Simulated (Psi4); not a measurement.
# DSD-PBEP86/aug-cc-pVTZ (density fitting for correlation) run of NO+ (nitrosonium)

Aim: the energy change on altering one bond length of NO+ (nitrosonium) at DSD-PBEP86/aug-cc-pVTZ (density fitting for correlation), from 2 runs. 

The results are computed with Psi4 1.11.

2 further runs of the same task are left out: 2 set aside as unsound or not needed.

### Step 1. The molecule

The species is NO+ (2 atoms), meant as a singlet with charge +1. As SMILES, `N#[O+]`. Geometry: the measured bond length.

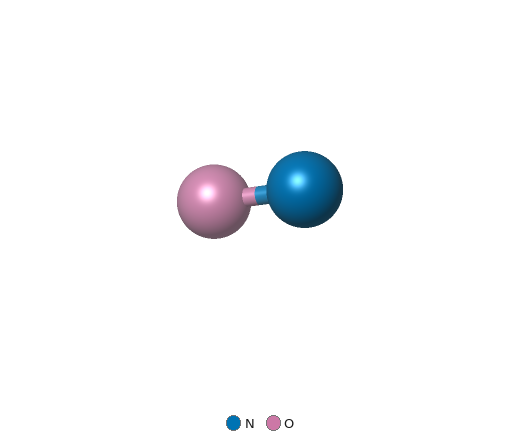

Viewed from a chosen angle; nitrogen blue, oxygen pink.

### Step 2. The energy at DSD-PBEP86/aug-cc-pVTZ (density fitting for correlation)

Contents of no.in:

```
memory 1600 mb

molecule mol {
  1 1
  N
  O 1 1.06322
  symmetry c1
  no_reorient
  no_com
}

set globals {
  reference rks
  puream true
  e_convergence 1e-09
  d_convergence 1e-08
  scf_type pk
  dft_radial_points 99
  dft_spherical_points 590
  num_frozen_docc 2
}

result, w = energy('dsd-pbep86/aug-cc-pVTZ', return_wfn=True)
print_variables()
```

On the command line:

```
$ psi4 -i no.in -o no.out -n 1
```

no.out:

```text
[...]
  Running in c1 symmetry.
[...]
  Nuclear repulsion =   27.871864522413055
[...]
  Multiplicity = 1
[...]
  Nalpha       = 7
  Nbeta        = 7
[...]
    Number of basis functions: 92
[...]
   @RKS iter   1:  -129.15785043078557   -2.40828e-02   2.96780e-03 ADIIS/DIIS
[...]
   @RKS iter   9:  -129.19637374832007   -1.13971e-11   5.08046e-09 DIIS
[...]
    Orbital Energies [Eh]
    ---------------------
    Doubly Occupied:
       1A    -20.705003     2A    -15.787641     3A     -2.027999
       4A     -1.265740     5A     -1.097266     6A     -1.097266
       7A     -1.064328
[...]
  @RKS Final Energy:  -129.19637374832007
   => Energetics <=
    Nuclear Repulsion Energy =             27.8718645224130555
    One-Electron Energy =                -225.0014889003064127
    Two-Electron Energy =                  72.1868280435936072
    DFT Exchange-Correlation Energy =      -4.2535774140203149
    Empirical Dispersion Energy =           0.0000000000000000
    VV10 Nonlocal Energy =                  0.0000000000000000
    Total Energy =                       -129.1963737483200703
[...]
 Multipole Moments:
 ------------------------------------------------------------------------------------
     Multipole            Electronic (a.u.)      Nuclear  (a.u.)        Total (a.u.)
 ------------------------------------------------------------------------------------
 L = 1.  Multiply by 2.5417464519 to convert [e a0] to [Debye]
 Dipole X            :         -0.0000000            0.0000000           -0.0000000
 Dipole Y            :         -0.0000000            0.0000000           -0.0000000
 Dipole Z            :         -0.2188883            0.0040314           -0.2148569
 Magnitude           :                                                    0.2148569
[...]
```

Run time: 5.1 s. Hardware: 1 thread of Intel Xeon Platinum 8375C at 2.90GHz (Ice Lake), shared host; peak memory 0.66 GiB.

### Step 3. The distorted shape, same level

Contents of input.json:

```json
{
 "schema_name": "qcschema_input",
 "schema_version": 1,
 "molecule": {
  "schema_name": "qcschema_molecule",
  "schema_version": 2,
  "symbols": ["N", "O"],
  "geometry": [0.0, 0.0, -0.30137352, 0.0, 0.0, 2.00919461],
  "molecular_charge": 1,
  "molecular_multiplicity": 1,
  "fix_symmetry": "c1",
  "fix_com": true,
  "fix_orientation": true
 },
 "driver": "energy",
 "model": {
  "method": "dsd-pbep86",
  "basis": "aug-cc-pVTZ"
 },
 "keywords": {
  "puream": true,
  "e_convergence": 1e-09,
  "d_convergence": 1e-08,
  "scf_type": "pk",
  "dft_radial_points": 99,
  "dft_spherical_points": 590,
  "num_frozen_docc": 2
 }
}
```

On the command line:

```
$ psi4 --qcschema input.json -n 1 --memory 1600MB
```

stdout:

```text
[...]
  Running in c1 symmetry.
[...]
  Nuclear repulsion =   24.236463436375711
[...]
  Multiplicity = 1
[...]
  Nalpha       = 7
  Nbeta        = 7
[...]
    Number of basis functions: 92
[...]
   @RKS iter   1:  -129.04967913788701   -3.40718e-01   3.92743e-03 DIIS/ADIIS
[...]
   @RKS iter  10:  -129.11311596377161   -8.24230e-13   1.33015e-09 DIIS
[...]
    Orbital Energies [Eh]
    ---------------------
    Doubly Occupied:
       1A    -20.707189     2A    -15.837620     3A     -1.876805
       4A     -1.288978     5A     -1.042099     6A     -1.010218
       7A     -1.010218
[...]
  @RKS Final Energy:  -129.11311596377161
   => Energetics <=
    Nuclear Repulsion Energy =             24.2364634363757112
    One-Electron Energy =                -218.1438215212389196
    Two-Electron Energy =                  68.9954019355160142
    DFT Exchange-Correlation Energy =      -4.2011598144244271
    Empirical Dispersion Energy =           0.0000000000000000
    VV10 Nonlocal Energy =                  0.0000000000000000
    Total Energy =                       -129.1131159637716053
[...]
 Multipole Moments:
 ------------------------------------------------------------------------------------
     Multipole            Electronic (a.u.)      Nuclear  (a.u.)        Total (a.u.)
 ------------------------------------------------------------------------------------
 L = 1.  Multiply by 2.5417464519 to convert [e a0] to [Debye]
 Dipole X            :          0.0000000            0.0000000            0.0000000
 Dipole Y            :         -0.0000000            0.0000000           -0.0000000
 Dipole Z            :        -13.4270176           13.9639422            0.5369246
 Magnitude           :                                                    0.5369246
[...]
```

The result, in JSON:

```text
{
 "driver": "energy",
 "model": {
  "method": "dsd-pbep86",
  "basis": "aug-cc-pVTZ"
 },
 "success": true,
 "return_result": -129.37200718222772,
 "properties": {
  "calcinfo_nbasis": 92,
  "calcinfo_nmo": 92,
  "calcinfo_nalpha": 7,
  "calcinfo_nbeta": 7,
  "calcinfo_natom": 2,
  "nuclear_repulsion_energy": 24.23646343637571,
  "return_energy": -129.37200718222772,
  "scf_one_electron_energy": -218.14382152123892,
  "scf_two_electron_energy": 68.99540193551601,
  "scf_xc_energy": -4.201159814424427,
  "scf_dipole_moment": [1.4616229772996555e-16, -1.3081012850474451e-15, 0.5369246291947647],
  "scf_total_energy": -129.1131159637716,
  "scf_iterations": 10
 }
}
```

Run time: 5.4 s. Hardware: 1 thread of Intel Xeon Platinum 8375C at 2.90GHz (Ice Lake), shared host; peak memory 0.67 GiB.

### Step 4. Summary of results

At DSD-PBEP86/aug-cc-pVTZ (density fitting for correlation), 2 core orbitals frozen:

| quantity | value |
| --- | --- |
| first shape: total energy | -129.41454 Eh |
| first shape: HOMO energy (SCF part's orbitals) | -28.96 eV |
| first shape: LUMO energy (SCF part's orbitals) | -9.70 eV |
| first shape: HOMO–LUMO gap (SCF part's orbitals) | 19.26 eV |
| distorted shape: total energy | -129.37201 Eh |
| distorted shape: HOMO energy (SCF part's orbitals) | -27.49 eV |
| distorted shape: LUMO energy (SCF part's orbitals) | -11.63 eV |
| distorted shape: HOMO–LUMO gap (SCF part's orbitals) | 15.86 eV |
| energy change with the N1–O2 bond stretched from 1.063 to 1.223 Å | 1.157 eV |

With the N1–O2 bond stretched from 1.063 to 1.223 Å the energy rises by 1.16 eV (27 kcal/mol). The first shape isn't relaxed at this level, so the change isn't measured from a minimum.
